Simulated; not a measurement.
A series of runs on GeH (chair-type functionalised monolayer).

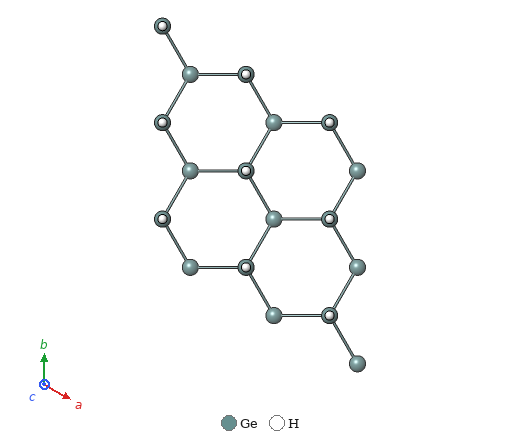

The structure (germanium teal, hydrogen white). 3×3×1 cells are drawn.

The cell holds 4 atoms: 2 Ge and 2 H. Cell: a = 3.966 Å, b = 3.966 Å, c = 30.800 Å, α = 90.0°, β = 90.0°, γ = 120.0°. It derives from Ge1H1. Vacuum lies along c.

```xyz
4
Lattice="3.9656 0.0000 0.0000 -1.9828 3.4343 0.0000 0.0000 0.0000 30.8000" Properties=species:S:1:pos:R:3
Ge    0.0000    2.2896   15.7653
Ge    1.9828    1.1448   15.0347
H     0.0000    2.2896   17.3060
H     1.9828    1.1448   13.4940
```

The structure was relaxed with LDA. The runs that relaxed it are not among those shown.

G0W0 on LDA, 6×6×1 mesh, PAW set soft_1 files, bands and screening cutoff raised together. Program: an electronic-structure code.

| run | 1000 / bands | G0W0 gap (eV) |
| --- | --- | --- |
| 2033 bands, 165 eV | 0.4919 | 2.341 |
| 1113 bands, 110 eV | 0.8985 | 2.391 |
| 195 bands, 33 eV | 5.128 | 2.161 |

Fit the values against 1000 / bands by a straight line and predict the withheld run, 525 bands, 66 eV (1000 / bands = 1.905). How good is the prediction?

Least squares: the means are x = 2.173 and y = 2.297 eV; Σ(x − x̄)(y − ȳ) = -0.596 and Σ(x − x̄)² = 13.18, so the slope is -0.04521.

G0W0: 2.396 −0.0452 x eV, with an r.m.s. residual of 0.028 eV. It predicts 2.310 eV; the run gave 2.370 eV, a miss of +0.060 eV, 26 % of the range of the series. The form is too simple for this series.

With all rows in place the slope between neighbours lies between -0.06493 and +0.1232, so the series is no line and its intercept is not to be trusted.

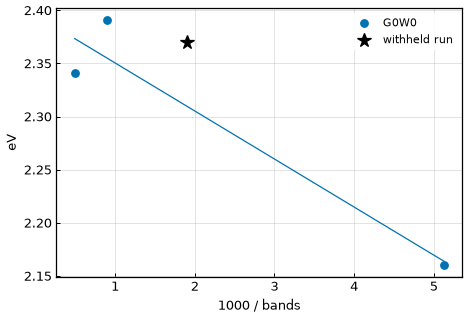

The fit and the withheld run.

Limits: not at the basis limit; coarse mesh for a sheet; no spin-orbit coupling.

[Paths, hosts, dates, memory and timing lines, banners, echoed tables and standing remarks are left out of the program output.]

Measured cost of this study's runs, whether or not they are used above (G0W0, LDA, GeH, 4 atoms, k-mesh 6×6×1, cutoff 420 eV, contour deformation), all on 1 × NVIDIA H100 80GB HBM3 (shared by up to 6 runs) with 2 threads of AMD EPYC 7R13 (Zen 3), shared host:

| empty bands | screening cutoff | wall time |
| --- | --- | --- |
| 1098 | 110 eV | 38 s |
| 510 | 66 eV | 21 s |
| 180 | 33 eV | 9 s |
| 2018 | 165 eV | 2.1 min |

[Logs are printed without paths, hosts, clocks, repeated set-up lines and the standing remarks that a program may print on its own settings, such as how far it seeks lower states.]

[Runs of the session that timed out or met a known fault of the program may be left out.]

[Cells called generated may have been cut or substituted from an entry of the Crystallography Open Database or the Materials Project.]

[Hosts, paths, dates, database ids (printed as entryN), source tags and the programs' standing remarks are cut or masked in the printed files.]
